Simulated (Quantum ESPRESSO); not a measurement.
# Grüneisen parameters and expansion of ZrB2 (P6/mmm)

Wanted: mode Grüneisen parameters of ZrB2 and a free-energy fit over volumes.

Main program and level: Quantum ESPRESSO 7.5; DFT PBEsol, scalar-relativistic, plane waves, GBRV ultrasoft pseudopotentials.

### 1. The structure

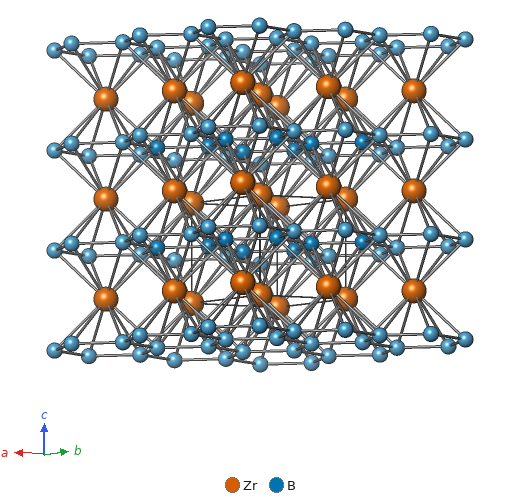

Start, viewed from a free direction; zirconium orange, boron blue. 2×2×2 cells are drawn. Some periodic images of atoms are drawn too.

Coordinates:

```cif
data_structure
_symmetry_space_group_name_H-M 'P6/mmm'
_symmetry_Int_Tables_number 191
_cell_length_a 3.1700
_cell_length_b 3.1700
_cell_length_c 3.5330
_cell_angle_alpha 90.000
_cell_angle_beta 90.000
_cell_angle_gamma 120.000
_cell_volume 30.75
loop_
_atom_site_label
_atom_site_type_symbol
_atom_site_symmetry_multiplicity
_atom_site_Wyckoff_symbol
_atom_site_fract_x
_atom_site_fract_y
_atom_site_fract_z
_atom_site_occupancy
Zr1 Zr 1 a 0.00000 0.00000 0.00000 1
B1 B 2 d 0.33333 0.66667 0.50000 1
```

### 2. Probe on a coarse mesh

A cheap single point shows whether the cell is a metal or an insulator and how far it is from rest; that sets the k-mesh and the occupations of what follows.

File probe.in:

```
&control
   calculation = 'scf'
   prefix = 'x'
   outdir = './tmp'
   pseudo_dir = './pseudo'
   tprnfor = .true.
   tstress = .true.
   verbosity = 'high'
/
&system
   ibrav = 0
   nat = 3
   ntyp = 2
   ecutwfc = 40.0
   ecutrho = 240.0
   occupations = 'smearing'
   smearing = 'gaussian'
   degauss = 0.01
/
&electrons
   conv_thr = 1.0d-07
   mixing_beta = 0.7
   electron_maxstep = 100
/
ATOMIC_SPECIES
 Zr     91.2240  Zr.upf
 B      10.8100  B.upf
CELL_PARAMETERS angstrom
     3.170000000    0.000000000    0.000000000
    -1.585000000    2.745300530    0.000000000
     0.000000000    0.000000000    3.533000000
ATOMIC_POSITIONS crystal
 Zr     0.000000000   0.000000000   0.000000000
 B      0.333333333   0.666666667   0.500000000
 B      0.666666667   0.333333333   0.500000000
K_POINTS automatic
 6 6 6 0 0 0
```

Started as:

```bash
OMP_NUM_THREADS=1 mpirun -n 8 pw.x -nk 8 -in probe.in > probe.out
```

What it wrote:

```text
Program PWSCF v.7.5

     This program is part of the open-source Quantum ESPRESSO suite
     for quantum simulation of materials; please cite
         "P. Giannozzi et al., J. Phys.:Condens. Matter 21 395502 (2009);
         "P. Giannozzi et al., J. Phys.:Condens. Matter 29 465901 (2017);
         "P. Giannozzi et al., J. Chem. Phys. 152 154105 (2020);
     in publications or presentations arising from this work. More details at

     Message from routine setup:
     using ibrav=0 with symmetry is DISCOURAGED, use correct ibrav instead

     G-vector sticks info
     --------------------
     sticks:   dense  smooth     PW     G-vecs:    dense   smooth      PW
     Sum         595     397    121                13083     7071    1299

     Using Slab Decomposition

     bravais-lattice index     =            0
     lattice parameter (alat)  =       5.9904  a.u.
     unit-cell volume          =     207.4863 (a.u.)^3
     number of atoms/cell      =            3
     number of atomic types    =            2
     number of electrons       =        18.00
     number of Kohn-Sham states=           13
     kinetic-energy cutoff     =      40.0000  Ry
     charge density cutoff     =     240.0000  Ry
     scf convergence threshold =      1.0E-07
     mixing beta               =       0.7000
     number of iterations used =            8  plain     mixing
     Exchange-correlation= SLA  PW   PSX  PSC
                           (   1   4  10   8   0   0   0)

     celldm(1)=   5.990432  celldm(2)=   0.000000  celldm(3)=   0.000000
     celldm(4)=   0.000000  celldm(5)=   0.000000  celldm(6)=   0.000000

     crystal axes: (cart. coord. in units of alat)
               a(1) = (   1.000000   0.000000   0.000000 )
               a(2) = (  -0.500000   0.866025   0.000000 )
               a(3) = (   0.000000   0.000000   1.114511 )

     reciprocal axes: (cart. coord. in units 2 pi/alat)
               b(1) = (  1.000000  0.577350 -0.000000 )
               b(2) = (  0.000000  1.154701  0.000000 )
               b(3) = (  0.000000 -0.000000  0.897254 )

     PseudoPot. # 1 for Zr read from file:
     ./pseudo/Zr.upf
     Pseudo is Ultrasoft + core correction, Zval = 12.0
     Using radial grid of  887 points,  6 beta functions with:
                l(1) =   0
                l(2) =   0
                l(3) =   1
                l(4) =   1
                l(5) =   2
                l(6) =   2
     Q(r) pseudized with  6 coefficients,  rinner =    1.200   1.200   1.200
                                                       1.200   1.200

     PseudoPot. # 2 for B  read from file:
     ./pseudo/B.upf
     Pseudo is Ultrasoft + core correction, Zval =  3.0
     Using radial grid of  781 points,  4 beta functions with:
                l(1) =   0
                l(2) =   0
                l(3) =   1
                l(4) =   1
     Q(r) pseudized with  8 coefficients,  rinner =    1.100   1.100   1.100

     atomic species   valence    mass     pseudopotential
     Zr               12.00    91.22400     Zr( 1.00)
     B                 3.00    10.81000     B ( 1.00)

     24 Sym. Ops., with inversion, found

                                    s                        frac. trans.

      isym =  1     identity

 cryst.   s( 1) = (     1          0          0      )
                  (     0          1          0      )
                  (     0          0          1      )

 cart.    s( 1) = (  1.0000000  0.0000000  0.0000000 )
                  (  0.0000000  1.0000000  0.0000000 )
                  (  0.0000000  0.0000000  1.0000000 )

      isym =  2     180 deg rotation - cart. axis [0,0,1]

 cryst.   s( 2) = (    -1          0          0      )
                  (     0         -1          0      )
                  (     0          0          1      )

 cart.    s( 2) = ( -1.0000000  0.0000000  0.0000000 )
                  (  0.0000000 -1.0000000  0.0000000 )
                  (  0.0000000  0.0000000  1.0000000 )

      isym =  3     180 deg rotation - cart. axis [0,1,0]

 cryst.   s( 3) = (    -1          0          0      )
                  (     1          1          0      )
                  (     0          0         -1      )

 cart.    s( 3) = ( -1.0000000  0.0000000  0.0000000 )
                  (  0.0000000  1.0000000  0.0000000 )
                  (  0.0000000  0.0000000 -1.0000000 )

      isym =  4     180 deg rotation - cart. axis [1,0,0]

 cryst.   s( 4) = (     1          0          0      )
                  (    -1         -1          0      )
                  (     0          0         -1      )

 cart.    s( 4) = (  1.0000000  0.0000000  0.0000000 )
                  (  0.0000000 -1.0000000  0.0000000 )
                  (  0.0000000  0.0000000 -1.0000000 )

      isym =  5      60 deg rotation - cryst. axis [0,0,1]

 cryst.   s( 5) = (     1          1          0      )
[...]
cart.    s( 5) = (  0.5000000 -0.8660254  0.0000000 )
[...]
isym =  6      60 deg rotation - cryst. axis [0,0,-1]

 cryst.   s( 6) = (     0         -1          0      )
[...]
cart.    s( 6) = (  0.5000000  0.8660254  0.0000000 )
[...]
isym =  7     120 deg rotation - cryst. axis [0,0,1]

 cryst.   s( 7) = (     0          1          0      )
[...]
cart.    s( 7) = ( -0.5000000 -0.8660254  0.0000000 )
[...]
isym =  8     120 deg rotation - cryst. axis [0,0,-1]

 cryst.   s( 8) = (    -1         -1          0      )
[...]
cart.    s( 8) = ( -0.5000000  0.8660254  0.0000000 )
[...]
isym =  9     180 deg rotation - cryst. axis [1,-1,0]

 cryst.   s( 9) = (     0         -1          0      )
[...]
cart.    s( 9) = (  0.5000000 -0.8660254  0.0000000 )
[...]
isym = 10     180 deg rotation - cryst. axis [2,1,0]

 cryst.   s(10) = (     1          1          0      )
[...]
cart.    s(10) = (  0.5000000  0.8660254  0.0000000 )
[...]
isym = 11     180 deg rotation - cryst. axis [0,1,0]

 cryst.   s(11) = (    -1         -1          0      )
[...]
cart.    s(11) = ( -0.5000000 -0.8660254  0.0000000 )
[...]
isym = 12     180 deg rotation - cryst. axis [1,1,0]

 cryst.   s(12) = (     0          1          0      )
[...]
cart.    s(12) = ( -0.5000000  0.8660254  0.0000000 )
[...]
isym = 13     inversion

[...]
k = 0.0000-0.5774 0.1495 (   888 PWs)   bands (ev):

[...]
occupation numbers
[...]
k = 0.0000-0.5774 0.2991 (   886 PWs)   bands (ev):

[...]
occupation numbers
[...]
k = 0.0000-0.5774-0.4486 (   888 PWs)   bands (ev):

[...]
occupation numbers
[...]
k = 0.1667 0.2887 0.0000 (   880 PWs)   bands (ev):

[...]
k = 0.1667 0.2887 0.1495 (   888 PWs)   bands (ev):

[...]
k = 0.1667 0.2887 0.2991 (   884 PWs)   bands (ev):

[...]
k = 0.1667 0.2887-0.4486 (   886 PWs)   bands (ev):

[...]
k = 0.1667 0.4811 0.0000 (   898 PWs)   bands (ev):

[...]
occupation numbers
[...]
k = 0.1667 0.4811 0.1495 (   891 PWs)   bands (ev):

[...]
occupation numbers
[...]
k = 0.1667 0.4811 0.2991 (   889 PWs)   bands (ev):

[...]
occupation numbers
[...]
k = 0.1667 0.4811-0.4486 (   884 PWs)   bands (ev):

[...]
occupation numbers
[...]
k = 0.3333 0.5774 0.0000 (   906 PWs)   bands (ev):

   -32.5845 -11.0362 -11.0362 -10.7586   8.0659   8.0659   8.8594  13.3399
    13.3399  17.3658  17.3658  18.9384  24.3420

     occupation numbers
     1.0000   1.0000   1.0000   1.0000   1.0000   1.0000   1.0000   1.0000
     1.0000   0.0000   0.0000   0.0000   0.0000

          k = 0.3333 0.5774 0.1495 (   906 PWs)   bands (ev):

   -32.5800 -11.0224 -11.0224 -10.8327   7.7943   7.7943   9.3016  13.2356
    13.2356  18.2941  18.2941  19.1610  23.7499

     occupation numbers
     1.0000   1.0000   1.0000   1.0000   1.0000   1.0000   1.0000   1.0000
     1.0000   0.0000   0.0000   0.0000   0.0000

          k = 0.3333 0.5774 0.2991 (   888 PWs)   bands (ev):

   -32.5711 -10.9946 -10.9946 -10.9774   7.3041   7.3041  10.2964  13.1466
    13.1466  19.6521  20.3271  20.3271  22.8876

     occupation numbers
     1.0000   1.0000   1.0000   1.0000   1.0000   1.0000   1.0000   1.0000
     1.0000   0.0000   0.0000   0.0000   0.0000

          k = 0.3333 0.5774-0.4486 (   882 PWs)   bands (ev):

   -32.5666 -11.0481 -10.9806 -10.9806   7.0806   7.0806  10.8739  13.1333
    13.1333  19.8734  21.8520  21.8520  22.3996

     occupation numbers
     1.0000   1.0000   1.0000   1.0000   1.0000   1.0000   1.0000   1.0000
     1.0000   0.0000   0.0000   0.0000   0.0000

     the Fermi energy is    15.4063 ev

!    total energy              =    -112.08056036 Ry
     estimated scf accuracy    <       0.00000003 Ry
     smearing contrib. (-TS)   =      -0.00067867 Ry
     internal energy E=F+TS    =    -112.07988169 Ry

     The total energy is F=E-TS. E is the sum of the following terms:
     one-electron contribution =      -4.02401714 Ry
     hartree contribution      =      12.29795469 Ry
     xc contribution           =     -23.76303126 Ry
     ewald contribution        =     -96.59078799 Ry

     convergence has been achieved in   7 iterations

     negative rho (up, down):  5.982E-02 0.000E+00

     Forces acting on atoms (cartesian axes, Ry/au):

     atom    1 type  1   force =     0.00000000    0.00000000    0.00000000
     atom    2 type  2   force =     0.00000000    0.00000000   -0.00000000
     atom    3 type  2   force =     0.00000000    0.00000000   -0.00000000
     The non-local contrib.  to forces
     atom    1 type  1   force =     0.00000000    0.00000000    0.00000000
     atom    2 type  2   force =    -0.00000000   -0.00000000    0.00000000
     atom    3 type  2   force =     0.00000000    0.00000000    0.00000000
     The ionic contribution  to forces
     atom    1 type  1   force =    -0.00000000   -0.00000000    0.00000000
     atom    2 type  2   force =     0.00000001   -0.00000000   -0.00000000
     atom    3 type  2   force =    -0.00000001    0.00000000   -0.00000000
     The local contribution  to forces
     atom    1 type  1   force =    -0.00000000   -0.00000000    0.00000000
     atom    2 type  2   force =     0.00000000   -0.00000000   -0.00000000
     atom    3 type  2   force =    -0.00000000    0.00000000   -0.00000000
     The core correction contribution to forces
     atom    1 type  1   force =    -0.00000000   -0.00000000    0.00000000
     atom    2 type  2   force =    -0.00000000    0.00000000   -0.00000000
     atom    3 type  2   force =     0.00000000   -0.00000000   -0.00000000
     The Hubbard contrib.    to forces
     atom    1 type  1   force =     0.00000000    0.00000000    0.00000000
     atom    2 type  2   force =     0.00000000    0.00000000    0.00000000
     atom    3 type  2   force =     0.00000000    0.00000000    0.00000000
     The SCF correction term to forces
     atom    1 type  1   force =    -0.00000000   -0.00000000    0.00000000
     atom    2 type  2   force =     0.00000000   -0.00000000   -0.00000000
     atom    3 type  2   force =    -0.00000000    0.00000000   -0.00000000

     Total force =     0.000000     Total SCF correction =     0.000000

     Computing stress (Cartesian axis) and pressure

     negative rho (up, down):  5.982E-02 0.000E+00
          total   stress  (Ry/bohr**3)                   (kbar)     P=      -38.07
  -0.00020847  -0.00000000   0.00000000          -30.67       -0.00        0.00
  -0.00000000  -0.00020847   0.00000000           -0.00      -30.67        0.00
   0.00000000   0.00000000  -0.00035938            0.00        0.00      -52.87

     kinetic stress (kbar)  16799.89     -0.00      0.00
                               -0.00  16799.89      0.00
                               -0.00      0.00  16621.32

     local   stress (kbar)  -3543.94      0.00      0.00
                                0.00  -3543.94      0.00
                                0.00      0.00  -2137.18

     nonloc. stress (kbar)  10823.57      0.00      0.00
                                0.00  10823.57      0.00
                                0.00      0.00  10817.22

     hartree stress (kbar)   3069.68     -0.00     -0.00
                               -0.00   3069.68      0.00
                               -0.00      0.00   2579.73

     exc-cor stress (kbar)    938.88      0.00      0.00
                                0.00    938.88      0.00
                                0.00      0.00    937.80

     corecor stress (kbar)  -5544.16     -0.00      0.00
                               -0.00  -5544.16     -0.00
                                0.00     -0.00  -5539.32

     ewald   stress (kbar) -22574.59     -0.00     -0.00
                               -0.00 -22574.59      0.00
                               -0.00      0.00 -23332.44

     hubbard stress (kbar)      0.00      0.00      0.00
                                0.00      0.00      0.00
                                0.00      0.00      0.00

     DFT-D   stress (kbar)      0.00      0.00      0.00
[...]
XDM     stress (kbar)      0.00      0.00      0.00
[...]
dft-nl  stress (kbar)      0.00      0.00      0.00
                                0.00      0.00      0.00
                                0.00      0.00      0.00

     TS-vdW  stress (kbar)      0.00      0.00      0.00
                                0.00      0.00      0.00
                                0.00      0.00      0.00

     MDB     stress (kbar)      0.00      0.00      0.00
                                0.00      0.00      0.00
                                0.00      0.00      0.00

     3D-RISM stress (kbar)      0.00      0.00      0.00
                                0.00      0.00      0.00
                                0.00      0.00      0.00

     Writing all to output data dir ./tmp/x.save/ :
     XML data file, charge density, pseudopotentials, collected wavefunctions

   JOB DONE.
```

Wall time 1.8 s (8 MPI ranks of Arm Neoverse V1, shared host); 13 s of CPU time.

This step gave:

- volume per atom: 10.25 Å³
- pressure: -3.807 GPa
- gap on the k-mesh: 0 eV

The start is under -3.8 GPa at this level and looks like a metal on this mesh.

(Part 1 of 7 ends here.)

[Logs are printed without paths, hosts, clocks, repeated set-up lines and the standing remarks that a program may print on its own settings, such as how far it seeks lower states.]

[Hosts, paths, dates, database ids (printed as entryN), source tags and the programs' standing remarks are cut or masked in the printed files.]

[A step with changed settings may run another functional than the one named; its input shows which.]

[Of the runs on displaced cells, only some may be shown.]
